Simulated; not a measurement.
**Single-point calculation of Sn**

Sn (Im-3m, 1 atom in the cell), computed with DFT, PBE, PAW with the program's default frozen-core files, scalar-relativistic, no spin polarisation.

Its volume is 0.81 times that of the source entry. It belongs to a series of runs on one base structure; here: volume scaled by 0.813, to set the pressure. Figures and captions count atoms from 1; the log counts them from 0 in places.

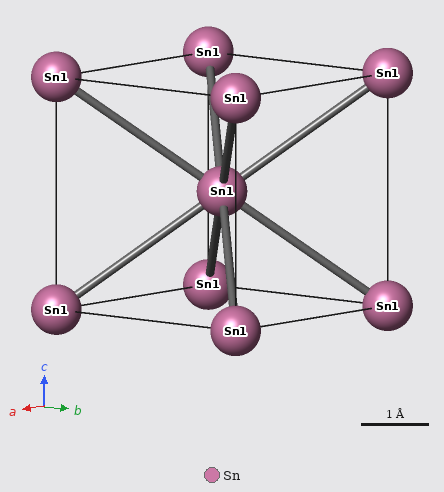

*The structure as given in the input (ball-and-stick view of the cell 2 times as large as that of the calculation, set on its symmetry axes, seen at an oblique angle; atoms are numbered from 1 in the order of the input).*

Near neighbours in the crystal (not all of them lie inside the picture): Sn has 8 Sn at 3.08 Å.

### Summary

```tsv
quantity	value
outcome	converged
space group (tolerance 0.01 Å)	Im-3m (229)
electrons treated	14
free energy	−6023.9387 eV
Fermi energy	13.933 eV
pressure	16.02 GPa
largest force (length of the vector)	under 0.001 eV/Å
hardware	1 thread of Intel Xeon (Granite Rapids), 64 GiB of memory available, shared host
wall time	0.92 s
peak memory	0.34 GiB
```

### Notes

The cell is under a pressure of 16.0 GPa at this level, so it is not at its equilibrium volume.

### Input file
```yaml
crystal:
  lattice:
    - [-1.7774498229, 1.7774498229, 1.7774498229]
    - [1.7774498229, -1.7774498229, 1.7774498229]
    - [1.7774498229, 1.7774498229, -1.7774498229]
  atoms:
    - { symbol: Sn, position: [0.0, 0.0, 0.0] }
kpoints:
  mp_grid: { grid: [15, 15, 15] }
scf:
  occupations: { method: fermi_dirac, width: 0.1 }
hamiltonian:
  xc: pbe
  pseudopotentials: { kind: paw }
output:
  forces: true
  stress: true
  eigenvalues: true
```

Launch command:
```bash
dft run input.yaml --threads 1 --pin off --max-ram 3584MiB --backend cpu --events-out ev --progress --plain --runs-dir out
```

### Log
```
Engine: dft, x86_64-unknown-linux-gnu
Pseudopotentials: kind: paw
Pseudopotential: Sn, paw, valence charge 14, recommended cutoff 420 eV (normal), Sn.paw
Functional definition: PBE
  parameter kappa = 0.804
  parameter beta = 0.06672455060314922
  exchange = pbe_x(kappa = kappa, mu = beta*pi^2/3)
  correlation = pbe_c(beta = beta)
Crystal: 1 atoms, lattice volume = 22.462 Å³
Basis set: ecut = 420 eV, 429 PW (Γ), exchange–correlation on 48×48×48 points (8 copies of the dense FFT grid, shifted against one another)
Bands: 11, of which v1, the nominal top of the filled ones, is band 7 counted from 1 (6 counted from 0)
Symmetry: 48 space group operations
Space group: Im-3m (ITA 229), of the structure as read, at distance tolerance 2.8e-5 Å
k-points: 120 of 3375
Non-local potential: Sn, projectors of the file, l = 0: 2, l = 1: 2, l = 2: 2, l = 3: 2
PAW form: soft (Blöchl's): semilocal exchange-correlation on the pseudo side does not see the compensation charge
PAW one-centre angular grid: Sn, 590 points (default); XC on 64 Gauss nodes
Initial density: superposition of atomic densities (neutral atoms: chi_scale 0, normalization atom), corrected by the library's trained network
Initial wavefunctions: pseudopotential atomic-orbital guess
Functional: x = pbe(κ = 0.804, μ = 0.2195149727645171), c = pbe(β = 0.06672455060314922)
SCF iter   1: F=—  HF=-6023.938989 eV  |F-HF|=—  |Δ(HF+E_count)|=         —  Δρ=1.04e-3  dr2=7.82e-5  ethr=1.77e-3  ⟨swp⟩=5.1  Hψ=7789  notcnv=0
preconditioner: auto → Kerker (q_TF=auto, 2.522 Å⁻¹)  [metal: Δε(μ)=0.097 eV  Ē_g=24.294 eV  σ=0.100 eV  W_gap=0.24  n_scr=12 (ndim 8)  ℏωp=29.3 eV  f_vac=0.000  D(μ)=0.44/eV (n_scr^D=0)]
SCF iter   2: F=—  HF=-6023.938655 eV  |F-HF|=—  |Δ(HF+E_count)|=   3.35e-4  Δρ=4.60e-4  dr2=1.58e-5  ethr=5.59e-7  ⟨swp⟩=2.1  Hψ=3004  notcnv=0
SCF iter   3: F=—  HF=-6023.938674 eV  |F-HF|=—  |Δ(HF+E_count)|=   1.95e-5  Δρ=2.51e-4  dr2=4.68e-6  ethr=1.13e-7  ⟨swp⟩=2.1  Hψ=1578  notcnv=0
SCF iter   4: F=—  HF=-6023.938682 eV  |F-HF|=—  |Δ(HF+E_count)|=   8.06e-6  Δρ=3.15e-5  dr2=1.33e-7  ethr=3.34e-8  ⟨swp⟩=2.0  Hψ=1555  notcnv=0
iter 5 did not close the SCF: its close was put off for the readings that it lacked (scf_convergence_deferred on its scf_iter line)
SCF iter   5: F=-6023.938682 eV  HF=-6023.938682 eV  |F-HF|=1.69e-10  |Δ(HF+E_count)|=   7.11e-8  Δρ=3.87e-6  dr2=2.82e-9  ethr=9.47e-10  ⟨swp⟩=2.0  Hψ=2145  notcnv=0
SCF iter   6: F=-6023.938682 eV  HF=-6023.938682 eV  |F-HF|=1.64e-11  |Δ(HF+E_count)|=  5.98e-10  Δρ=8.69e-7  dr2=1.72e-10  ethr=2.02e-11  ⟨swp⟩=2.0  Hψ=4444  notcnv=0
SCF 1 converged in 6 iterations: F = -6023.938682 eV  dr2 = 1.72e-10
  greatest PAW one-centre occupation: 0.991 electrons in one spin orbital (limit 2), on the Sn atom at site 0 (counted from 0), in its partial waves of l = 2
```

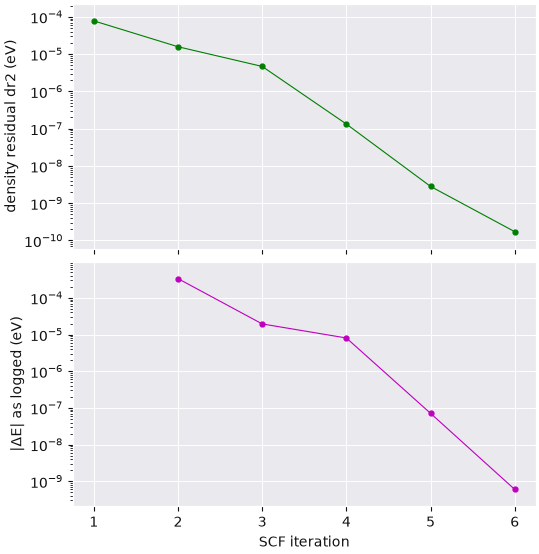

*Convergence of the self-consistent field: density residual dr2 and size of the energy change against the SCF iteration.*

The residual falls at every step.

```
SCF converged after 6 iterations
Free energy (F): -6023.938682 eV
Harris-Foulkes:  -6023.938682 eV  (|F-HF|=1.64e-11)
Internal energy: -6023.923796 eV  (E = F + TS)
E sigma→0 (E₀):  -6023.931239 eV
Entropy (-TS):   -0.014886 eV (-14.886 meV/atom)
Fermi energy:    13.933489 eV
--- Per-component energies (eV) ---
  E_band       = -40.680284
  E_kinetic    = 189.105303
  E_local      = -687.259525  (includes V_loc(G=0)·N_el)
  E_nonlocal   = -32.325179
  E_hartree    = 470.968856
  E_xc         = -384.190661
  E_vxc        = -98.156643  (∫ρ·V_xc dr)
  E_paw        = -4135.579894  (= ΣΔE_a)
  E_vpaw       = -353.981573  (= ΣTr[D̂ρ^β])
  E_aug_tail   = -0.000000  (compensation charges beyond the density's cutoff)
  E_ewald      = -1444.642695
  E_smearing   = -0.014886  (= −TS)
  E_closure    = 0.000000  (closes the sum)
  Σ components = -6023.938682   (vs F -6023.938682, Δ=0.00e0)
--- Forces (eV/Å), atoms counted from 1 ---
  atom   1  Sn    -0.00000000     0.00000000    -0.00000000
  max |Σ_I F_I| component: 1.27e-31 eV/Å
--- Stress (GPa, compression-positive) ---
       16.020994      -0.000000      -0.000000
       -0.000000      16.020994       0.000000
        0.000000       0.000000      16.020994
  P = ⅓ Tr σ = 16.0210 GPa (160.210 kbar)
--- Band table (eV; the first three rows and the last of 120) ---
  k-point 0: bands = ["-7.7813", "-7.7813", "-7.7813", "-7.5391", "-7.5391", "1.3471", "23.8931", "23.8931", "23.8931", "26.4022", "26.4022"]
  k-point 1: bands = ["-7.7851", "-7.7767", "-7.7651", "-7.5433", "-7.5395", "1.4606", "22.7582", "23.3294", "23.6548", "25.6002", "25.8865"]
  k-point 2: bands = ["-7.7958", "-7.7649", "-7.7187", "-7.5542", "-7.5404", "1.8023", "20.3708", "22.2007", "22.9891", "24.8713", "25.0864"]
  k-point 119: bands = ["-7.8374", "-7.8339", "-7.4328", "-7.4328", "-7.4312", "11.8822", "13.3159", "13.3159", "13.8139", "17.7947", "18.1896"]
```
